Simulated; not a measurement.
# FGe2H5···H2S: what the fields show

Input

```
crystal:
  periodic: [false, false, false]
  atoms:
    - { symbol: Ge, position_ang: [-0.130289, 0.10869, -0.158819] }
    - { symbol: F, position_ang: [-0.244132, 0.048651, 1.551937] }
    - { symbol: H, position_ang: [1.362397, 0.137364, -0.487685] }
    - { symbol: H, position_ang: [-0.76207, 1.462253, -0.517603] }
    - { symbol: Ge, position_ang: [-1.369683, -1.787043, -1.110126] }
    - { symbol: H, position_ang: [-2.032088, -2.578056, 0.022707] }
    - { symbol: H, position_ang: [-2.464502, -1.257723, -2.049777] }
    - { symbol: H, position_ang: [-0.434964, -2.698371, -1.910048] }
    - { symbol: S, position_ang: [1.480886, -2.574383, 1.319628] }
    - { symbol: H, position_ang: [0.708411, -3.609531, 1.677613] }
    - { symbol: H, position_ang: [0.851634, -1.67555, 2.138073] }
basis:
  gaussian: { orbitals: def2-SVP }
hamiltonian:
  xc: hf
relax:
  f_tol: 0.03
  max_steps: 50
output:
  orbitals: {}
```

Launched as:

```sh
dft run input.yaml --threads 4 --pin off --max-ram 5120MiB --backend cpu --events-out ev --progress --plain --runs-dir out
```

The fields are those of the run's last geometry, not of the input's.

The calculation used RHF/def2-SVP.

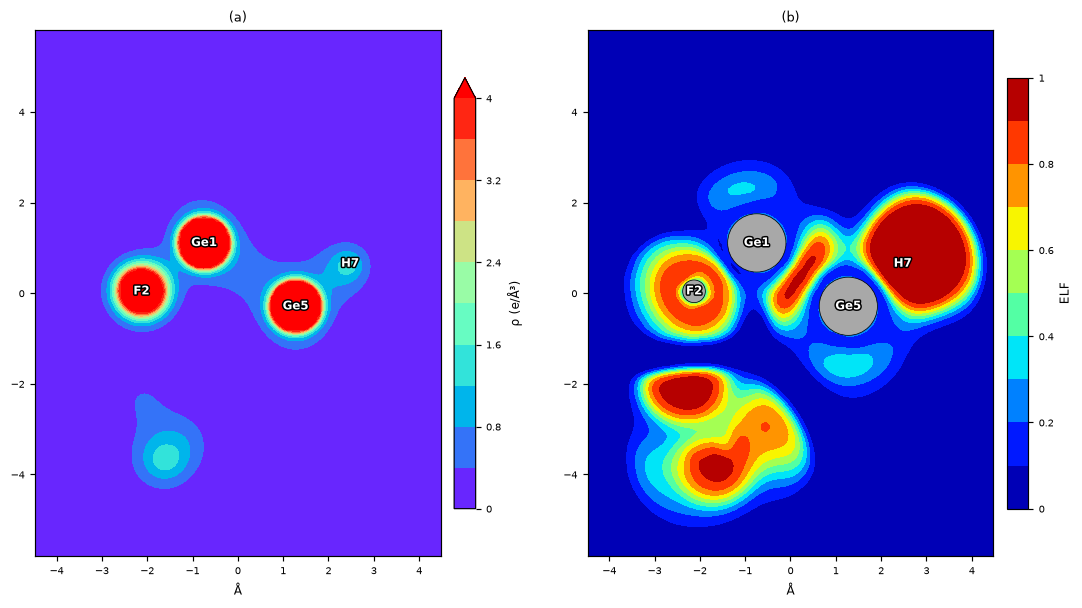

Figure 1. (a) total electron density; (b) ELF on the plane of atoms F2, Ge1 and Ge5. Grey discs cover the atomic cores in the ELF map.

Question: What do the fields say about this system?

Answer: The plane passes through Ge, F and H nuclei.
Ge–F (1.75 Å): ρ is about 0.86 e/Å³ halfway; the ELF peaks at about 0.85 in the valence shell of F, 0.5 Å from its nucleus, and is about 0.20 at the midpoint.
Ge–Ge (2.46 Å): the density is about 0.59 e/Å³ at the midpoint; the ELF peaks at about 0.90 between the atoms; localised, covalent bonding.
Ge–H (1.54 Å): the density is about 1 e/Å³ at the midpoint; the ELF climbs to about 1 towards the hydrogen.
The ELF also peaks beside F2, away from the bonds: lone-pair regions.

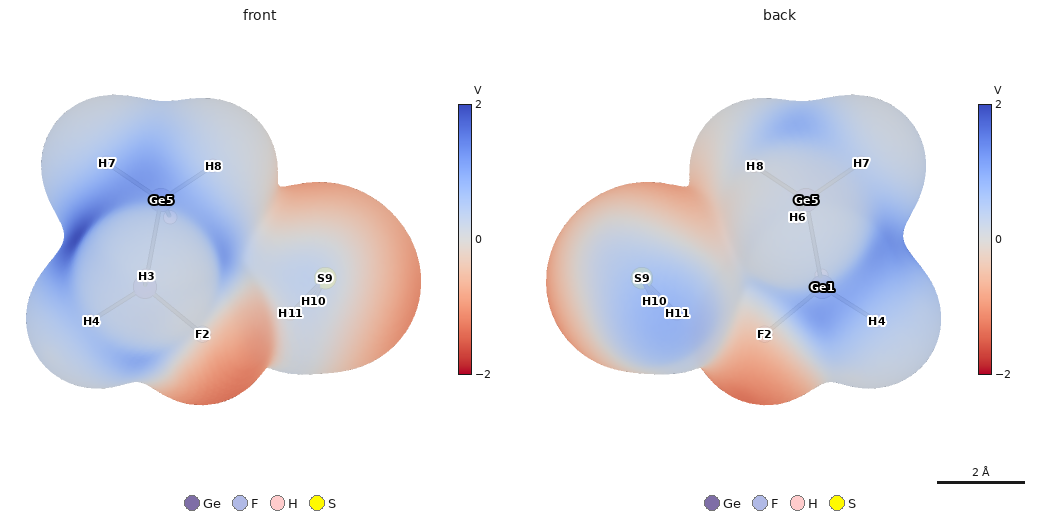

Figure 2. The molecular electrostatic potential painted on the density surface at 0.001 e/bohr³, seen from the front and from behind; the colour scale runs from red (negative) to blue (positive).

Question: Where is the surface potential most negative and most positive?

Answer: The most negative region (about −1.3 V) lies over F2, the most positive (about +1.8 V) over Ge1.

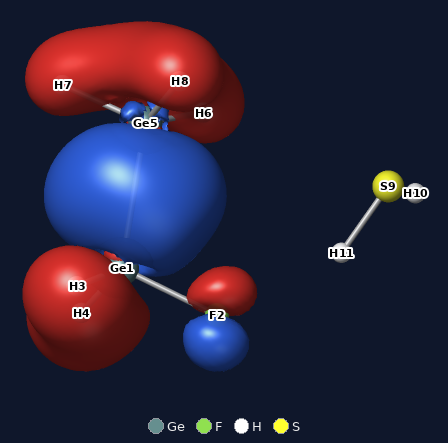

Figure 3. The HOMO−1 at ±0.08 Å⁻³ᐟ² (blue and red are the two phases), seen at a tilt.

Question: What is the character of this orbital?

Answer: By Hirshfeld shares it lies mainly on Ge5 (about 35 %) and Ge1 (about 35 %). Its energy is −11.03 eV.

The run behind this (11 atoms in its input) took 33 s on 4 threads of Intel Xeon 6975P-C (Granite Rapids), with a peak memory of 0.39 GiB. The host was shared, so the time is rough. The program was a development build.
